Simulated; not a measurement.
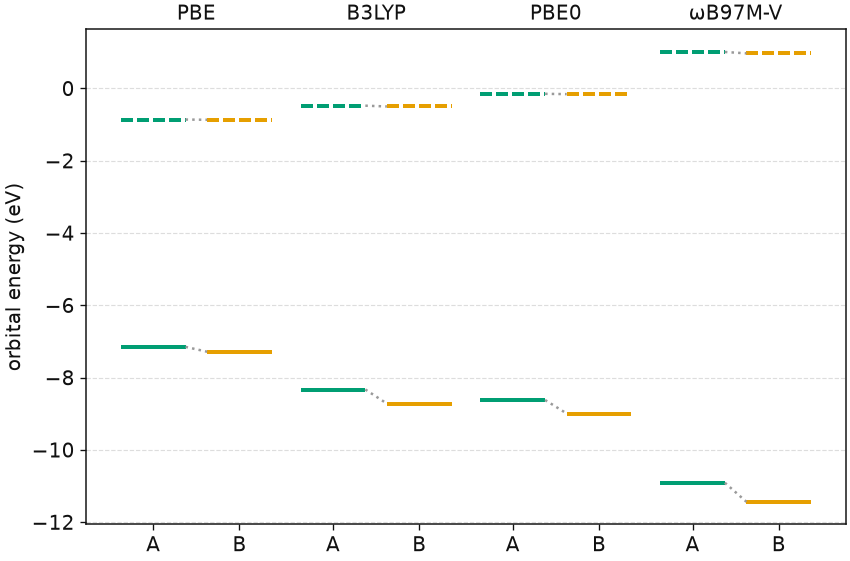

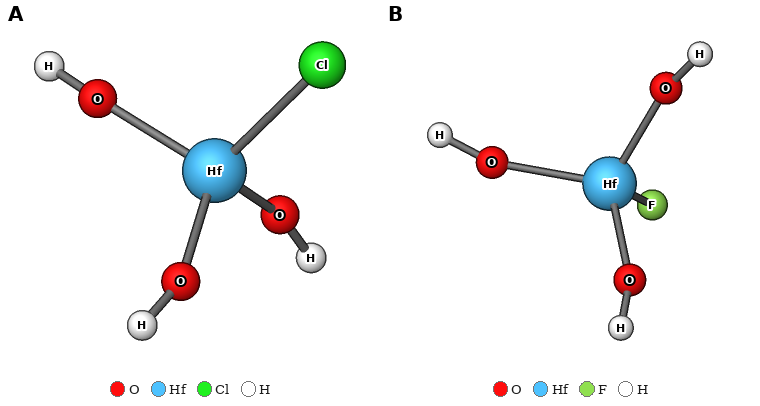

One change: A, HfH₃O₃Cl (SMILES [OH][Hf]([OH])([OH])[Cl]), becomes B, HfH₃O₃F (SMILES [OH][Hf]([OH])([OH])[F]). Cl on Hf is replaced by F. HOMO (solid) and LUMO (dashed) computed in def2-TZVPP at PBE0-D4/def2-TZVP geometries, both minima by their frequencies, gas phase. Empty levels above zero depend strongly on the basis.

### What does the change do to HOMO and LUMO?

PBE: the HOMO falls by 0.13 eV, the LUMO hardly moves, and the separation goes from 6.29 to 6.42 eV. B3LYP: the HOMO falls by 0.39 eV, the LUMO falls by 0.02 eV, and the separation goes from 7.85 to 8.22 eV. PBE0: the HOMO falls by 0.37 eV, the LUMO hardly moves, and the separation goes from 8.47 to 8.84 eV. ωB97M-V: the HOMO falls by 0.53 eV, the LUMO falls by 0.04 eV, and the separation goes from 11.92 to 12.41 eV.

### Do the functionals agree on the effect?

They agree on the direction for both levels; the HOMO shift lies between −0.53 and −0.13 eV and the LUMO shift between −0.04 and −0.01 eV, while the separations themselves differ by up to 6.0 eV between functionals.

Caveats: core potentials past krypton; spin-orbit coupling is left out, and with Hf it can shift these values.
